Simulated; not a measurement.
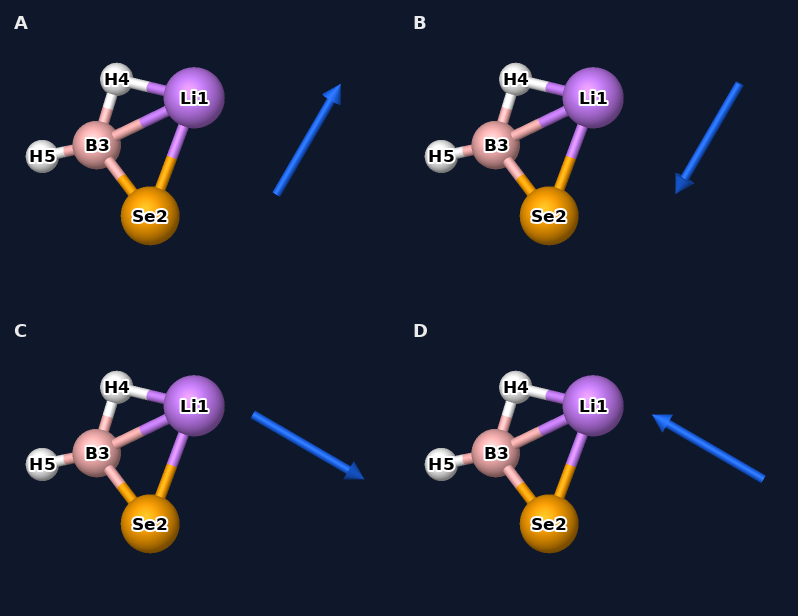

The same molecule four times, each with an arrow. The computed structure is the end point of a PBE0-D4/def2-TZVP optimisation. No frequency run is at hand to confirm it as a minimum. Properties computed with RKS PBE0-D4/def2-TZVP.

Which arrow points along the dipole moment, from the negative to the positive end?

Answer. A. The dipole moment is 5.67 D; it points from the side of H5 to the side of Li1 (the outermost atoms at the two ends).

The PBE0-D4/def2-TZVP run behind this (5 atoms in its input) needed 55 s of wall time on 2 threads of Arm Neoverse V1. The host was shared with other jobs. The program was a development build.
